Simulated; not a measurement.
# Soft modes of CdBr₂

CdBr₂ in the cubic space group Fm3̄m, with a = 6.861 Å. The plot shows phonons computed with PBEsol by density-functional perturbation theory on 2 × 2 × 2 wavevectors, at the computed lattice constants.

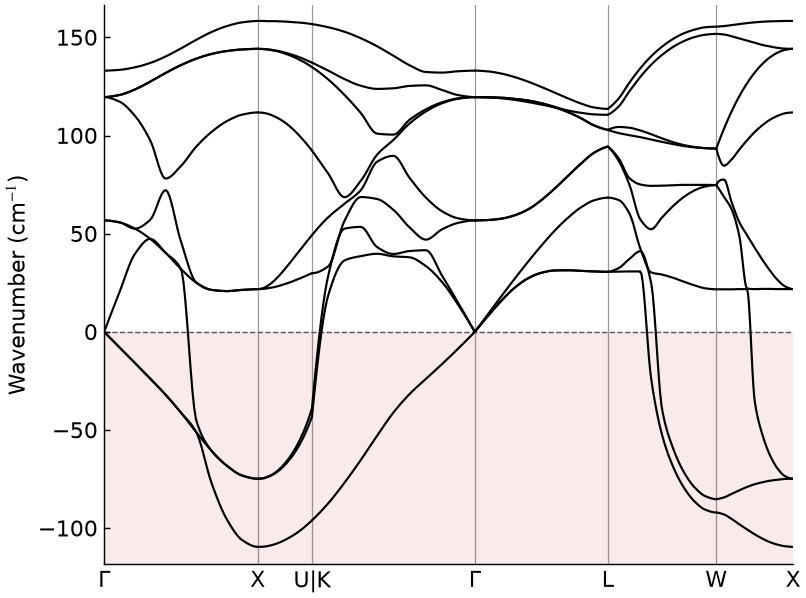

Imaginary frequencies are drawn below zero, as usual. Three branches dip below zero; the softest mode has 110i cm⁻¹, at X. In the harmonic approximation the energy therefore falls when the atoms are displaced along that mode, so this structure of CdBr₂ isn't a minimum of the energy with PBEsol. In it Br has 100 % of the kinetic energy. Interpolated over the whole Brillouin zone, roughly 17 % of the modes are imaginary. Vibrations at finite temperature, which this calculation leaves out, can still hold such a structure together.

The structure was drawn up for calculations; no measured crystal of this kind stands behind it.

Cost of the run (DFPT phonons, PBEsol, CdBr2, 3 atoms, k-mesh 8×8×8, cutoff 1387.8 eV, q-mesh 2×2×2): 2.8 min of wall time on 4 threads of Arm Neoverse V2, shared host.
